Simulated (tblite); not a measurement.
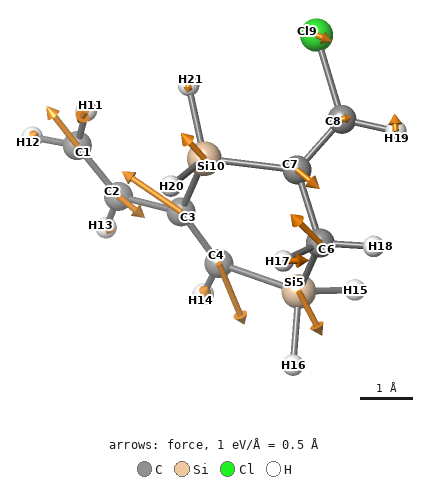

Starting geometry of C7H11ClSi2 with the computed forces as orange arrows. Style: ball-and-stick. Shown at a tilt.

Method: GFN2-xTB geometry optimisation, gas phase (tblite). 

What follows when this structure is relaxed?

Answer. It isn't relaxed: the largest force vector, on C4, is 3.02 eV/Å. The final displacements have little in common with the starting forces (cosine between the two patterns 0.05). The energy falls by 0.504 eV in 149 geometry steps. The largest moves after the best rigid fit, 1.10 Å, are those of H20 and H21. By element the largest moves are H 1.10 Å, Cl 0.70 Å, Si 0.49 Å, C 0.46 Å. Near-neighbour distances that change, for instance: Si5–Si10 3.323 → 3.476 Å, Si5–C6 1.851 → 1.907 Å, C7–Si10 1.837 → 1.890 Å, C3–C4 1.295 → 1.346 Å. Bond angles that change, for instance: C4–Si5–C6 114.2° → 105.7°, Cl9–C8–H19 120.1° → 112.7°, C7–C8–H19 118.4° → 124.4°. Among other motions, torsion angles change about C7–Si10 by about 35°, C3–Si10 by about 30°, C4–Si5 by about 25°.

Cost: the GFN2-xTB geometry optimisation behind this (21 atoms in its input) took 1.6 s of wall time on one thread of Arm Neoverse V2, with a peak memory of 0.18 GiB. The host was shared with other jobs.
